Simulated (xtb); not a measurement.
## Energy and gradient calculation of C2H4GeO2

System: C2H4GeO2, multiplicity 3, SMILES O=C[C](=O)[GeH3].
Method: GFN0-xTB (xtb 6.7.1).

The geometry is that of the parent species in another charge or spin state. The geometry comes from this level: GFN2-xTB.

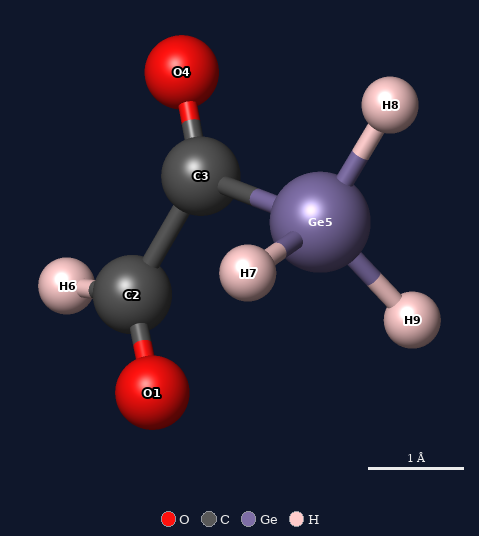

Figure 1. The input geometry (ball-and-stick view, seen at an oblique angle; atoms are numbered from 1 in the order of the input). Sticks mark near contacts. Bond lengths as drawn: C–C 1.52 Å, C–Ge 2.00 Å, C–H 1.10 Å, C–O 1.20 Å and Ge–H 1.49 Å.

### The input (start.xyz)
```
9
C2H4GeO2
O      1.73944000    -0.03164000     0.74372000
C      1.45844000     0.57310000    -0.25329000
C      0.03741000     0.48727000    -0.77177000
O     -0.32219000     0.99175000    -1.80081000
Ge    -1.06308000    -0.60116000     0.49269000
H      2.18071000     1.18944000    -0.81244000
H     -0.53522000    -1.99299000     0.56029000
H     -2.46590000    -0.61729000    -0.01275000
H     -1.02961000     0.00152000     1.85435000
```

Run on 1 thread of Intel Xeon (Emerald Rapids), 360 GiB of memory available, shared host.

Command:
```bash
xtb start.xyz --json --gfn 0 -c 0 --uhf 2 --grad | tee run.log
```

### The program's output
```
* xtb version 6.7.1
   ID    Z sym.   atoms
    1    8 O      1, 4
    2    6 C      2, 3
    3   32 Ge     5
    4    1 H      6-9

           -------------------------------------------------
          |                Calculation Setup                |
           -------------------------------------------------

          program call               : xtb start.xyz --json --gfn 0 -c 0 --uhf 2 --grad
          coordinate file            : start.xyz
          omp threads                :                     1

           -------------------------------------------------
          |                 G F N 0 - x T B                 |
           -------------------------------------------------

      * Hamiltonian:
        H0-scaling (s, p, d)           2.000000    2.486800    2.270000
        zeta-weighting                 1.000000
      * Dispersion:
        s8                             2.850000
        a1                             0.800000
        a2                             4.600000
        s9                             0.000000
      * Repulsion:
        kExp                           1.500000
        rExp                           1.000000
      * Coulomb:
        alpha                          0.000000
        third order                    atomic
        anisotropic                    false
      * Polar bond correction:
        rad-shift                      0.053700
        strength                      -0.012900
        en-exp                         3.484700
        en-scale                       0.509700

          ...................................................
          :                      SETUP                      :
          :.................................................:
          :  # basis functions                  34          :
          :  # atomic orbitals                  33          :
          :  # shells                           19          :
          :  # electrons                        28          :
          :  electronic temp.          300.0000000     K    :
          :  accuracy                    1.0000000          :
          :  -> integral cutoff          0.2500000E+02      :
          :  -> integral neglect         0.1000000E-07      :
          ...................................................
  Checking positiv definite overlap ...  done.

         #    Occupation            Energy/Eh            Energy/eV
      -------------------------------------------------------------
         1        2.0000           -0.6886873             -18.7401
       ...           ...                  ...                  ...
         9        2.0000           -0.4996191             -13.5953
        10        2.0000           -0.4979301             -13.5494
        11        2.0000           -0.4765147             -12.9666
        12        2.0000           -0.4749281             -12.9235
        13        2.0000           -0.4213427             -11.4653
        14        1.0000           -0.3752971             -10.2124
        15        1.0000           -0.3246964              -8.8354 (HOMO)
        16                         -0.2275400              -6.1917 (LUMO)
        17                         -0.1440633              -3.9202
        18                         -0.1194636              -3.2508
        19                         -0.1163195              -3.1652
        20                         -0.1116623              -3.0385
       ...                                ...                  ...
        33                          1.4213499              38.6769
      -------------------------------------------------------------
                  HL-Gap            0.0971564 Eh            2.6438 eV
             Fermi-level            0.0000000 Eh            0.0000 eV

 EHT (total)                   0 d,  0 h,  0 min,  0.002 sec
 EHT setup                      ...        0 min,  0.000 sec (  3.948%)
 Coordination number            ...        0 min,  0.000 sec (  1.371%)
 EEQ model density              ...        0 min,  0.000 sec (  1.272%)
 D4 Dispersion                  ...        0 min,  0.000 sec (  4.788%)
 Integral evaluation            ...        0 min,  0.001 sec ( 26.165%)
 Cholesky factorization         ...        0 min,  0.000 sec (  1.861%)
 Zeroth order Hamiltonian       ...        0 min,  0.000 sec ( 12.245%)
 Gradient calculation           ...        0 min,  0.001 sec ( 44.127%)

         :::::::::::::::::::::::::::::::::::::::::::::::::::::
         ::                     SUMMARY                     ::
         :::::::::::::::::::::::::::::::::::::::::::::::::::::
         :: total energy             -14.980433743622 Eh    ::
         :: gradient norm              0.062794150167 Eh/a0 ::
         :: HOMO-LUMO gap              2.643760137949 eV    ::
         ::.................................................::
         :: H0 energy                -14.939775682588 Eh    ::
         :: repulsion energy           0.137120646123 Eh    ::
         :: electrostat energy        -0.150636144459 Eh    ::
         :: -> Gsolv                   0.000000000000 Eh    ::
         ::    -> Gsasa                0.000000000000 Eh    ::
         ::    -> Gshift               0.000000000000 Eh    ::
         :: dispersion energy         -0.002196008821 Eh    ::
         :: short-range corr.         -0.024946553877 Eh    ::
         :: add. restraining           0.000000000000 Eh    ::
         :: total charge              -0.000000000000 e     ::
         :::::::::::::::::::::::::::::::::::::::::::::::::::::

           -------------------------------------------------
          |                Property Printout                |
           -------------------------------------------------

    * Orbital Energies and Occupations

         #    Occupation            Energy/Eh            Energy/eV
      -------------------------------------------------------------
         1        2.0000           -0.6886873             -18.7401
       ...           ...                  ...                  ...
         3        2.0000           -0.6472393             -17.6123
         4        2.0000           -0.6060001             -16.4901
         5        2.0000           -0.5705593             -15.5257
         6        2.0000           -0.5262119             -14.3190
         7        2.0000           -0.5126863             -13.9509
         8        2.0000           -0.5102019             -13.8833
         9        2.0000           -0.4996191             -13.5953
        10        2.0000           -0.4979301             -13.5494
        11        2.0000           -0.4765147             -12.9666
        12        2.0000           -0.4749281             -12.9235
        13        2.0000           -0.4213427             -11.4653
        14        1.0000           -0.3752971             -10.2124
        15        1.0000           -0.3246964              -8.8354 (HOMO)
        16                         -0.2275400              -6.1917 (LUMO)
        17                         -0.1440633              -3.9202
        18                         -0.1194636              -3.2508
        19                         -0.1163195              -3.1652
        20                         -0.1116623              -3.0385
        21                         -0.1027604              -2.7963
        22                         -0.1012390              -2.7549
        23                         -0.0802332              -2.1833
        24                          0.0096470               0.2625
        25                          0.0502417               1.3671
        26                          0.0957072               2.6043
       ...                                ...                  ...
        33                          1.4213499              38.6769
      -------------------------------------------------------------
                  HL-Gap            0.0971564 Eh            2.6438 eV
             Fermi-level            0.0000000 Eh            0.0000 eV

     #   Z          covCN         q      C6AA      α(0)
     1   8 O        0.860    -0.523    24.228     6.605
     2   6 C        2.784     0.290    23.330     7.886
     3   6 C        2.714     0.111    26.967     8.473
     4   8 O        0.858    -0.441    22.441     6.356
     5  32 Ge       3.736     0.635   173.773    23.509
     6   1 H        0.923     0.111     1.688     2.032
     7   1 H        0.940    -0.057     4.258     3.226
     8   1 H        0.940    -0.069     4.582     3.347
     9   1 H        0.940    -0.058     4.288     3.238

 Mol. C6AA /au·bohr⁶  :       1615.032616
 Mol. C8AA /au·bohr⁸  :      61827.706591
 Mol. α(0) /au        :         64.672658

Wiberg/Mayer (AO) data.
largest (>0.10) Wiberg bond orders for each atom

 ---------------------------------------------------------------------------
     #   Z sym  total        # sym  WBO       # sym  WBO       # sym  WBO
 ---------------------------------------------------------------------------
     1   8 O    2.234 --     2 C    1.720     4 O    0.214     3 C    0.144
                             5 Ge   0.122
     2   6 C    3.896 --     1 O    1.720     3 C    1.033     6 H    0.930
                             4 O    0.140
     3   6 C    3.837 --     4 O    1.769     2 C    1.033     5 Ge   0.829
                             1 O    0.144
     4   8 O    2.262 --     3 C    1.769     1 O    0.214     2 C    0.140
     5  32 Ge   3.822 --     8 H    0.904     9 H    0.902     7 H    0.901
                             3 C    0.829     1 O    0.122
     6   1 H    0.997 --     2 C    0.930
     7   1 H    0.973 --     5 Ge   0.901
     8   1 H    0.971 --     5 Ge   0.904
     9   1 H    0.973 --     5 Ge   0.902
 ---------------------------------------------------------------------------

Topologies differ in total number of bonds
Writing topology from bond orders to xtbtopo.mol

 dipole moment from electron density (au)
     X       Y       Z
  -0.2252   0.1846  -0.3114  total (Debye):    1.084

           -------------------------------------------------
          | TOTAL ENERGY              -14.980433743622 Eh   |
          | GRADIENT NORM               0.062794150167 Eh/α |
          | HOMO-LUMO GAP               2.643760137949 eV   |
           -------------------------------------------------

------------------------------------------------------------------------
------------------------------------------------------------------------
 total:
 *  cpu-time:     0 d,  0 h,  0 min,  0.012 sec
 * ratio c/w:     1.000 speedup
 SCF:
 *  cpu-time:     0 d,  0 h,  0 min,  0.002 sec
 * ratio c/w:     1.000 speedup
```

### Standard error
```
normal termination of xtb
```

### Results in brief

| quantity | value |
| --- | --- |
| outcome | converged |
| electrons treated | 28 |
| total energy | −14.980434 hartree |
| dispersion energy | −0.002196 hartree |
| basis functions | 34 |
| largest force | 1.849 eV/Å |
| dipole moment | 1.08 D |
| peak memory | 0.068 GiB |
